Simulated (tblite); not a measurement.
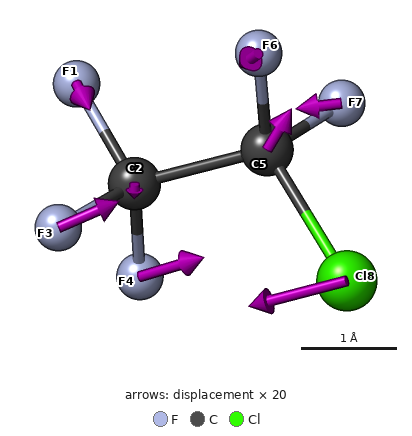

This is a relaxation of C2ClF5. The starting structure is drawn; purple arrows show the displacements, magnified 20 times. The two geometries are superimposed by the best rigid fit.

Style: ball-and-stick. Shown at a tilt.

Method: tblite, GFN2-xTB geometry optimisation, gas phase. 

### Which element moves most?

Chlorine: up to 0.058 Å, against 0.040 Å for fluorine.

### What happened in the run?

Over 19 geometry steps the energy falls by 0.085 eV. Cl8 moves most after the best rigid fit: 0.058 Å. Largest moves by element: Cl 0.058 Å, F 0.040 Å, C 0.026 Å. Near-neighbour distances that change, for instance: C5–F6 1.370 → 1.336 Å, C5–F7 1.364 → 1.336 Å, C2–F4 1.355 → 1.328 Å, C2–F3 1.351 → 1.328 Å. Among the angles between lasting bonds that change: C2–C5–Cl8 113.2° → 109.8°. Cost: 0.08 s on 1 thread of Intel(R) Xeon(R) Platinum 8488C, on a shared host.
